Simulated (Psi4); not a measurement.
# BF3 (boron trifluoride) at B3LYP/6-31G(d) (Cartesian functions)

What is the vertical ionisation energy of BF3 (boron trifluoride) at B3LYP/6-31G* (Cartesian functions)? 

The results are computed with Psi4 1.11.

2 further runs of the same task are left out: 1 that didn't finish, 1 set aside as unsound or not needed.

### 1 The system as given

BF3 has 4 atoms, charge 0, and is taken as a singlet. SMILES: `FB(F)F`. The shape is that of a PBE0-D4/def2-TZVP optimisation.

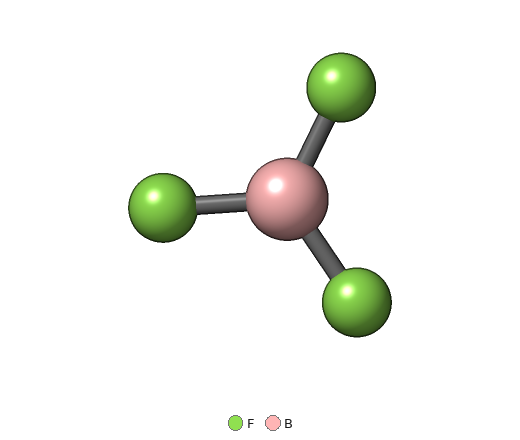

The structure, seen from a chosen angle (fluorine green, boron pink).

### 2 Energy and forces at B3LYP/6-31G(d) (Cartesian functions)

File calc.in:

```
memory 2.2 GB

molecule m {
  0 1
  F      0.543870     0.210740     1.174280
  B      0.000020     0.000000     0.000010
  F     -0.265170    -1.223510    -0.389620
  F     -0.278730     1.012770    -0.784660
  symmetry c1
}

set basis 6-31G*
set puream false
set e_convergence 1e-09
set d_convergence 1e-08
set scf_type pk
set dft_radial_points 99
set dft_spherical_points 590

energy_value, wavefunction = gradient("b3lyp", return_wfn=True)
oeprop(wavefunction, "MAYER_INDICES", "LOWDIN_CHARGES", "WIBERG_LOWDIN_INDICES", title="B3LYP")
print_variables()
```

Run with:

```
$ psi4 -i calc.in -o calc.out -n 1
```

calc.out:

```text
[...]
  Running in c1 symmetry.
[...]
  Nuclear repulsion =  111.109146270774374
[...]
  Multiplicity = 1
[...]
  Nalpha       = 16
  Nbeta        = 16
[...]
    Number of basis functions: 60
[...]
   @RKS iter   1:  -324.47207293717548   -3.82122e-01   8.75558e-03 ADIIS/DIIS
[...]
   @RKS iter   9:  -324.55310623572291   -1.70530e-12   2.98513e-10 DIIS
[...]
    Orbital Energies [Eh]
    ---------------------
    Doubly Occupied:
       1A    -24.729659     2A    -24.729652     3A    -24.729650
       4A     -6.909754     5A     -1.264076     6A     -1.225138
       7A     -1.225129     8A     -0.597469     9A     -0.560244
      10A     -0.560239    11A     -0.522469    12A     -0.455914
      13A     -0.455913    14A     -0.445583    15A     -0.445577
      16A     -0.413826
[...]
  @RKS Final Energy:  -324.55310623572291
   => Energetics <=
    Nuclear Repulsion Energy =            111.1091462707743744
    One-Electron Energy =                -672.1581494373652959
    Two-Electron Energy =                 265.2513017619528455
    DFT Exchange-Correlation Energy =     -28.7554048310848636
    Empirical Dispersion Energy =           0.0000000000000000
    VV10 Nonlocal Energy =                  0.0000000000000000
    Total Energy =                       -324.5531062357229075
[...]
 Multipole Moments:
 ------------------------------------------------------------------------------------
     Multipole            Electronic (a.u.)      Nuclear  (a.u.)        Total (a.u.)
 ------------------------------------------------------------------------------------
 L = 1.  Multiply by 2.5417464519 to convert [e a0] to [Debye]
 Dipole X            :          0.0000687           -0.0000102            0.0000585
 Dipole Y            :          0.0000021            0.0000000            0.0000021
 Dipole Z            :          0.0000367           -0.0000034            0.0000332
 Magnitude           :                                                    0.0000673
[...]
  -Total Gradient:
     Atom            X                  Y                   Z
    ------   -----------------  -----------------  -----------------
       1       -0.002999074158    -0.001161707603    -0.006469622341
       2        0.000011528337     0.000001391168     0.000008357998
       3        0.001464896938     0.006736217812     0.002161948619
       4        0.001522225302    -0.005588519514     0.004300454579
[...]
```

It took 16 s on 1 thread of Intel Xeon at 2.50GHz (Skylake/Cascade Lake), shared host; peak memory 0.59 GiB.

### 3 The doublet cation: the energy at UB3LYP/6-31G(d) (Cartesian functions)

File bf3.xyz:

```xyz
4
BF3
F      0.543870     0.210740     1.174280
B      0.000020     0.000000     0.000010
F     -0.265170    -1.223510    -0.389620
F     -0.278730     1.012770    -0.784660
```

File bf3.py:

```python
import psi4

psi4.set_memory(2200000000)
psi4.set_num_threads(1)
psi4.set_output_file('psi4.out', False)

with open('bf3.xyz') as f:
    atoms = ''.join(f.readlines()[2:])
molecule = psi4.geometry('1 2\n' + atoms + 'symmetry c1')

psi4.set_options({
    'reference': 'uks',
    'puream': False,
    'e_convergence': 1e-09,
    'd_convergence': 1e-08,
    'scf_type': 'pk',
    'dft_radial_points': 99,
    'dft_spherical_points': 590,
    'maxiter': 100,
})

e = psi4.energy("b3lyp/6-31G*", molecule=molecule)
print(f'b3lyp/6-31G* energy: {e:.10f} Eh')
```

Run with:

```
$ python bf3.py
```

psi4.out:

```text
[...]
  Running in c1 symmetry.
[...]
  Nuclear repulsion =  111.109146270774374
[...]
  Multiplicity = 2
[...]
  Nalpha       = 16
  Nbeta        = 15
[...]
    Number of basis functions: 60
[...]
   @UKS iter   1:  -323.99225074031028    9.77002e-02   3.57014e-03 ADIIS/DIIS
[...]
   @UKS iter  11:  -324.00917101890525   -4.37694e-12   1.16784e-09 DIIS
[...]
   @S^2 Observed:                7.547917734E-01
[...]
    Orbital Energies [Eh]
    ---------------------
    Alpha Occupied:
       1A    -25.130649     2A    -25.130646     3A    -25.130635
       4A     -7.269497     5A     -1.641450     6A     -1.604670
       7A     -1.604667     8A     -0.953578     9A     -0.926407
      10A     -0.926405    11A     -0.873832    12A     -0.839685
      13A     -0.839678    14A     -0.812119    15A     -0.806627
      16A     -0.806622
    Alpha Virtual:
      17A     -0.285890    18A     -0.208807    19A     -0.041361
      20A     -0.041349    21A      0.088468    22A      0.173893
      23A      0.173907    24A      0.215462    25A      0.745304
[...]
  @UKS Final Energy:  -324.00917101890525
   => Energetics <=
    Nuclear Repulsion Energy =            111.1091462707743744
    One-Electron Energy =                -660.4756627514702814
    Two-Electron Energy =                 253.6891927000669682
    DFT Exchange-Correlation Energy =     -28.3318472382762998
    Empirical Dispersion Energy =           0.0000000000000000
    VV10 Nonlocal Energy =                  0.0000000000000000
    Total Energy =                       -324.0091710189052492
[...]
 Multipole Moments:
 ------------------------------------------------------------------------------------
     Multipole            Electronic (a.u.)      Nuclear  (a.u.)        Total (a.u.)
 ------------------------------------------------------------------------------------
 L = 1.  Multiply by 2.5417464519 to convert [e a0] to [Debye]
 Dipole X            :          0.0000386           -0.0000102            0.0000284
 Dipole Y            :         -0.0000055            0.0000000           -0.0000055
 Dipole Z            :         -0.0000373           -0.0000034           -0.0000407
 Magnitude           :                                                    0.0000499
[...]
```

Standard output:

```text
b3lyp/6-31G* energy: -324.0091710189 Eh
```

Wall time 23 s (1 thread of Intel Xeon at 2.50GHz (Skylake/Cascade Lake), shared host); peak memory 0.59 GiB.

### 4 Summary of results

Level: B3LYP/6-31G* (Cartesian functions).

| quantity | value |
| --- | --- |
| singlet BF3: total energy | -324.55311 Eh |
| singlet BF3: dipole moment | 0.00 D |
| singlet BF3: HOMO energy | -11.26 eV |
| singlet BF3: LUMO energy | 1.08 eV |
| singlet BF3: HOMO–LUMO gap | 12.34 eV |
| singlet BF3: largest force on an atom | 0.372 eV/Å |
| doublet cation: total energy | -324.00917 Eh |
| doublet cation: HOMO energy (highest over α and β) | -20.99 eV |
| doublet cation: LUMO energy (lowest over α and β) | -18.35 eV |
| doublet cation: ⟨S²⟩ | 0.755 |
| vertical ionisation energy (to the doublet cation) | 14.801 eV |

What this shows: The vertical ionisation energy comes to 14.80 eV (1428 kJ/mol). The largest force (singlet BF3) is 0.37 eV/Å: the shape isn't a stationary point for this species at this level. −ε(HOMO) before ionisation, 11.26 eV, is 3.54 eV below this ionisation energy.
